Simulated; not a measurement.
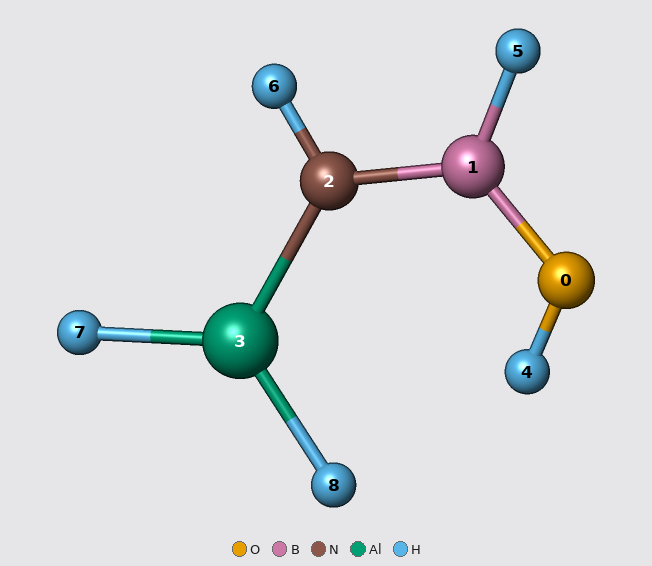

The picture shows the input geometry. Atoms are numbered from 0, in the order of the input.

Input:

```yaml
crystal:
  periodic: [false, false, false]
  atoms:
    - {symbol: O, position_ang: [-0.460542, 1.775741, -0.537851]}
    - {symbol: B, position_ang: [0.414978, 1.223769, 0.350496]}
    - {symbol: N, position_ang: [0.550275, -0.185126, 0.540160]}
    - {symbol: Al, position_ang: [-0.332059, -1.505688, -0.280840]}
    - {symbol: H, position_ang: [-0.983395, 1.134106, -1.030025]}
    - {symbol: H, position_ang: [1.083457, 1.994097, 0.981457]}
    - {symbol: H, position_ang: [1.242604, -0.428268, 1.234890]}
    - {symbol: H, position_ang: [-0.024600, -3.010522, 0.082633]}
    - {symbol: H, position_ang: [-1.402216, -1.044409, -1.357919]}
basis:
  gaussian: {orbitals: "6-31G*"}
hamiltonian: {xc: {name: BLYP}, dispersion: d4}
md: {timestep: 0.5 fs, n_steps: 20, ensemble: nvt_nose_hoover, temperature: 700, initial_velocities: maxwell_boltzmann, seed: 202}
```

Command:

```sh
dft run in.yaml --threads 2 --pin off --events-out ev --progress --plain --max-ram 4352MiB
```

Result (its end):

```
mean field -10892.14192786 eV, -400.2788328898 hartree, gradient 8.4e-6 eV, S^2 0.000000; 1 other end points of the search recorded, 0 dependent functions left out
the calculation of the forces begins
reference -10892.14227452 eV, -400.2788456295 hartree; 19, 19 occupied and 55, 55 virtual orbitals, 888 factors
md step    20: t =    10.00 fs  T =   417.7 K  F+E_penalty+E_count = -10892.47575532 eV  E_kin = 0.377967 eV  conserved = -10892.09878608 eV  (27 SCF iters, 3 dispersion substeps)
Total energy: -10892.47610199 eV, -400.2911135626 hartree
Atom 0 at    -0.435156     1.770331    -0.537959 Å, force    -0.829372     1.066636    -0.966775 eV/Å
Atom 1 at     0.414098     1.181703     0.313320 Å, force     1.060213     1.883794     1.706190 eV/Å
Atom 2 at     0.506949    -0.182577     0.558546 Å, force     0.572849    -1.210976     0.520207 eV/Å
Atom 3 at    -0.307427    -1.481332    -0.292299 Å, force    -1.458632    -1.415966    -0.447968 eV/Å
Atom 4 at    -1.122902     1.202961    -0.924154 Å, force    -0.196711    -0.356670    -0.266728 eV/Å
Atom 5 at     1.068598     1.961970     1.006756 Å, force    -0.056819    -0.263141    -0.462206 eV/Å
Atom 6 at     1.151602    -0.490594     1.287837 Å, force     0.235412     0.216429     0.036458 eV/Å
Atom 7 at     0.062728    -2.976157     0.096619 Å, force     0.172386    -0.062006    -0.092226 eV/Å
Atom 8 at    -1.694938    -1.203561    -1.104406 Å, force     0.500673     0.141899    -0.026953 eV/Å
Dipole moment:     0.034033    -0.346021    -0.039048 e Å
```

The calculation finished and met its thresholds.

Run time: the run behind this (9 atoms in its input) took 26 s (wall time) on 2 threads of Arm Neoverse V2. The host was shared with other jobs. The program was a development build.
